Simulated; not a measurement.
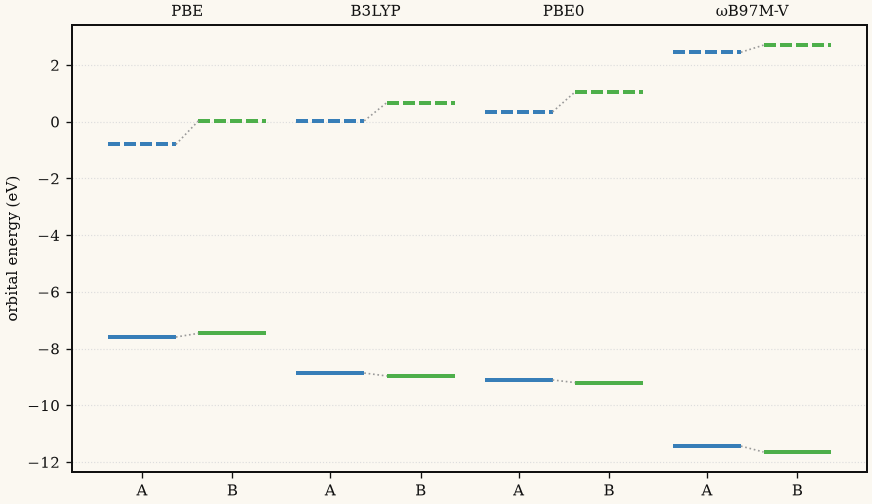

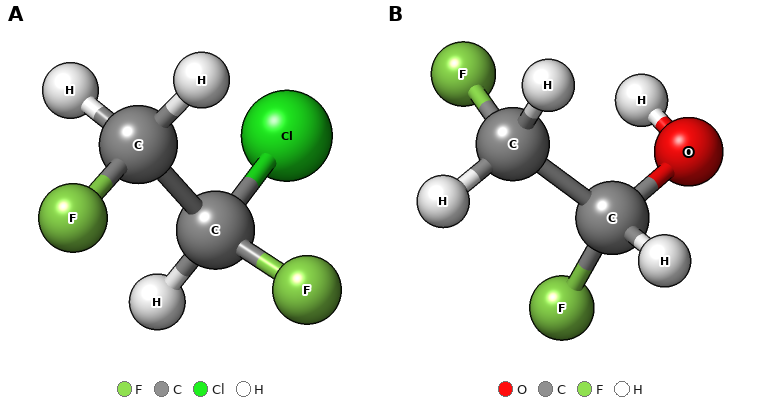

One change: A, C₂H₃ClF₂ (SMILES FC[C@H](F)Cl), becomes B, C₂H₄F₂O (SMILES O[C@H](F)CF). Cl on C is replaced by OH. HOMO (solid) and LUMO (dashed) computed in def2-TZVPP at PBE0-D4/def2-TZVP geometries, both minima by their frequencies, gas phase. Empty levels above zero depend strongly on the basis.

Q: What does the change do to HOMO and LUMO?

A: PBE: the HOMO rises by 0.13 eV, the LUMO rises by 0.83 eV, and the separation goes from 6.79 to 7.50 eV. B3LYP: the HOMO falls by 0.10 eV, the LUMO rises by 0.64 eV, and the separation goes from 8.89 to 9.64 eV. PBE0: the HOMO falls by 0.09 eV, the LUMO rises by 0.71 eV, and the separation goes from 9.45 to 10.25 eV. ωB97M-V: the HOMO falls by 0.21 eV, the LUMO rises by 0.25 eV, and the separation goes from 13.89 to 14.35 eV.

Q: Do the functionals agree on the effect?

A: Not on every direction; the HOMO shift lies between −0.21 and 0.13 eV and the LUMO shift between 0.25 and 0.83 eV, while the separations themselves differ by up to 7.1 eV between functionals.

Caveats: one conformer of each flexible molecule.
